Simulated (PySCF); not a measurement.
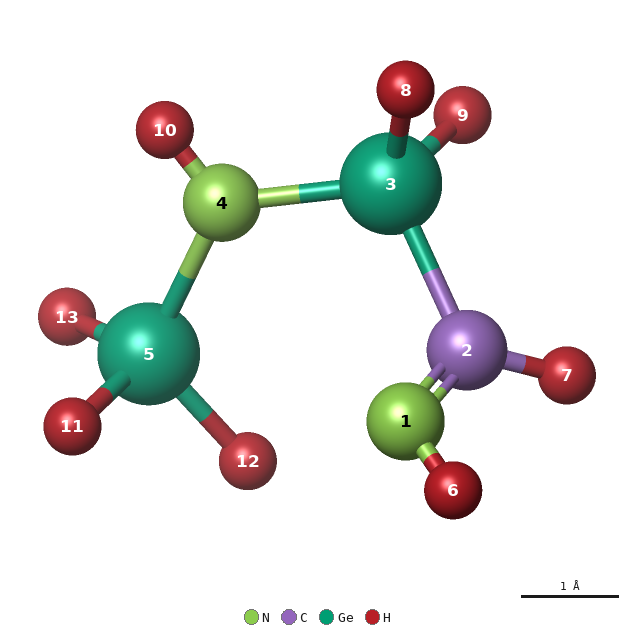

The view is orthographic, and the bar gives the scale. Geometry: a frame of a GFN2-xTB molecular-dynamics simulation, not a minimum.

Write Cartesian coordinates in Å in the frame of the picture: x to the right, y up, z towards the viewer, origin at the mean of the atomic positions.

```xyz
13
CH8Ge2N2
N    0.95  -1.24   1.24
C    1.59  -0.51   0.42
Ge   0.80   1.22   0.16
N   -0.95   1.02  -0.05
Ge  -1.70  -0.54  -0.87
H    1.45  -1.96   1.71
H    2.62  -0.77   0.05
H    0.95   2.19   1.32
H    1.54   1.93  -0.88
H   -1.54   1.77  -0.01
H   -2.49  -1.29   0.19
H   -0.68  -1.65  -1.25
H   -2.55  -0.16  -2.04
```

Timing: the PBE0/pcSseg-1 NMR shielding run behind this (13 atoms in its input) took 50 s (wall time) on one thread (processor not recorded).
